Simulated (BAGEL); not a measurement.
# HF/def2-SVP (density fitting with qzvpp-jkfit) run of C2H2F2O (SMILES O=CC(F)F)

Aim: the electronic atomisation energy of C2H2F2O at HF/def2-SVP (density fitting with qzvpp-jkfit), from 5 runs. 

The calculation is run with BAGEL 1.2.2.

16 further runs of the same task are left out: 16 set aside as unsound or not needed.

## (1) The molecule

The species is C2H2F2O (7 atoms), meant as a singlet with charge 0. As SMILES, `O=CC(F)F`. The shape is that of a GFN2-xTB optimisation. This is one conformer, not always the lowest.

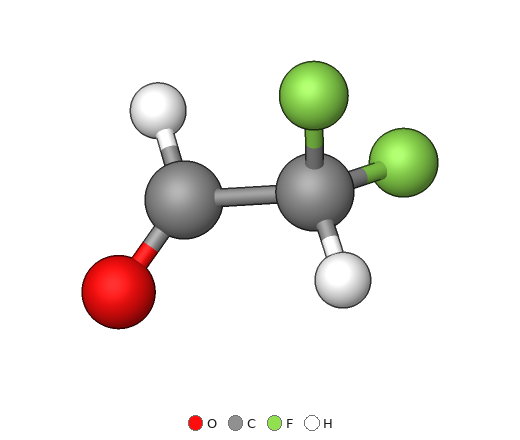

Viewed from a chosen angle; oxygen red, carbon grey, fluorine green, hydrogen white.

## (2) A single-point energy at HF/def2-SVP (density fitting with qzvpp-jkfit)

job.json

```json
{ "bagel": [

{
  "title": "molecule",
  "basis": "svp",
  "df_basis": "qzvpp-jkfit",
  "angstrom": true,
  "geometry": [
    { "atom": "O", "xyz": [   -1.298000,    1.002240,    0.935460 ] },
    { "atom": "C", "xyz": [   -0.279560,    0.409670,    0.769870 ] },
    { "atom": "C", "xyz": [    0.114540,   -0.251320,   -0.562250 ] },
    { "atom": "F", "xyz": [    0.316750,   -1.572770,   -0.356070 ] },
    { "atom": "F", "xyz": [    1.293430,    0.263870,   -0.979390 ] },
    { "atom": "H", "xyz": [    0.487740,    0.270980,    1.549300 ] },
    { "atom": "H", "xyz": [   -0.634900,   -0.122670,   -1.356910 ] }
  ]
},
{
  "title": "hf"
},
{
  "title": "print",
  "file": "orbitals.molden",
  "orbitals": true
}

]}
```

Launch:

```sh
BAGEL_NUM_THREADS=1 BAGEL job.json > job.out
```

What it wrote:

```text
* using 1 threads per process

  ===============================================================
  ===============================================================

  *** Geometry ***

  { "atom" : "O", "xyz" : [     -2.452865,      1.893959,      1.767763 ] },
  { "atom" : "C", "xyz" : [     -0.528292,      0.774164,      1.454843 ] },
  { "atom" : "C", "xyz" : [      0.216449,     -0.474926,     -1.062499 ] },
  { "atom" : "F", "xyz" : [      0.598571,     -2.972105,     -0.672875 ] },
  { "atom" : "F", "xyz" : [      2.444228,      0.498642,     -1.850779 ] },
  { "atom" : "H", "xyz" : [      0.921695,      0.512078,      2.927753 ] },
  { "atom" : "H", "xyz" : [     -1.199787,     -0.231813,     -2.564188 ] },

  Number of auxiliary basis functions:      417

  Since a DF basis is specified, we compute 2- and 3-index integrals:
    o Being stored without compression. Storage requirement is 0.021 GB

  Number of basis functions:       80
  Number of electrons      :       40

    * METHOD: MOLECULE                             0.14

  *** RHF ***

  === Nuclear Repulsion ===
   174.4159773395

      * DIIS with orbital gradients will be used.

  === RHF iteration (svp) ===
      0       -350.08345701          0.02291654           0.05
      1       -350.21459978          0.01765265           0.05
      2       -350.33555057          0.00184530           0.05
      3       -350.33769383          0.00093986           0.05
      4       -350.33818919          0.00023552           0.05
      5       -350.33826612          0.00009604           0.05
      6       -350.33827867          0.00003251           0.05
      7       -350.33827988          0.00000757           0.04
      8       -350.33827992          0.00000325           0.05
      9       -350.33827993          0.00000152           0.04
     10       -350.33827993          0.00000039           0.04
     11       -350.33827993          0.00000013           0.05
     12       -350.33827993          0.00000003           0.05
     13       -350.33827993          0.00000001           0.05
    * SCF iteration converged.

    * Permanent dipole moment:
           (   -0.128318,     0.077219,     0.040370) a.u.

    * METHOD: HF                                   0.82

    * METHOD: PRINT                                0.01

  ===============================================================
```

Wall time 1.4 s (1 thread of Intel Xeon 6975P-C (Granite Rapids), shared host); peak memory 0.092 GiB.

## (3) The C atom, same level

input.json

```json
{ "bagel": [

{
  "title": "molecule",
  "basis": "svp",
  "df_basis": "qzvpp-jkfit",
  "angstrom": "true",
  "geometry": [
    { "atom": "C", "xyz": [       0.000000,       0.000000,       0.000000 ] }
  ]
},

{
  "title": "uhf",
  "nopen": 2
},

{
  "title": "print",
  "file": "orbitals.molden",
  "orbitals": "true"
}

]}
```

Run the same way, it converges to -37.64522 Eh (log not shown).

## (4) The F atom, same level

job.json

```json
{ "bagel" : [

{
  "title" : "molecule",
  "basis" : "svp",
  "df_basis" : "qzvpp-jkfit",
  "angstrom" : "true",
  "geometry" : [
    { "atom" : "F", "xyz" : [    0.000000,    0.000000,    0.000000 ] }
  ]
},
{ "title" : "uhf", "nopen" : 1 },
{ "title" : "print", "file" : "orbitals.molden", "orbitals" : "true" }

]}
```

Run the same way, it converges to -99.28399 Eh (log not shown).

## (5) The H atom at the same level

input.json

```json
{ "bagel": [

{
  "title": "molecule",
  "basis": "svp",
  "df_basis": "qzvpp-jkfit",
  "angstrom": true,
  "geometry": [
    { "atom": "H", "xyz": [       0.000000,       0.000000,       0.000000 ] }
  ]
},

{ "title": "uhf", "nopen": 1 },

{ "title": "print", "file": "orbitals.molden", "orbitals": true }

]}
```

Run the same way, it converges to -0.49928 Eh (log not shown).

## (6) The O atom

input.json

```json
{ "bagel": [

{
  "title": "molecule",
  "basis": "svp",
  "df_basis": "qzvpp-jkfit",
  "angstrom": "true",
  "geometry": [
    { "atom": "O", "xyz": [    0.000000,    0.000000,    0.000000 ] }
  ]
},
{
  "title": "uhf",
  "nopen": 2
},
{
  "title": "print",
  "file": "orbitals.molden",
  "orbitals": "true"
}

]}
```

Run the same way, it converges to -74.72006 Eh (log not shown).

## (7) What came out

Level: HF/def2-SVP (density fitting with qzvpp-jkfit).

| quantity | value |
| --- | --- |
| molecule: total energy | -350.33828 Eh |
| molecule: dipole moment | 0.39 D |
| molecule: HOMO energy | -12.59 eV |
| molecule: LUMO energy | 2.85 eV |
| molecule: HOMO–LUMO gap | 15.43 eV |
| C atom: total energy | -37.64522 Eh |
| C atom: dipole moment | 0.00 D |
| C atom: ⟨S²⟩ | 2.007 |
| F atom: total energy | -99.28399 Eh |
| F atom: dipole moment | 0.00 D |
| F atom: ⟨S²⟩ | 0.752 |
| H atom: total energy | -0.49928 Eh |
| H atom: dipole moment | 0.00 D |
| H atom: ⟨S²⟩ | 0.750 |
| O atom: total energy | -74.72006 Eh |
| O atom: dipole moment | 0.00 D |
| O atom: ⟨S²⟩ | 2.005 |
| electronic atomisation energy | 20.714 eV |

Taking the molecule apart into free atoms costs 20.71 eV (478 kcal/mol), before zero-point energy and without spin-orbit coupling. Hartree–Fock lacks the correlation of the bonding pairs, which as a rule makes this value much too low; in minimal bases other errors can mask that.
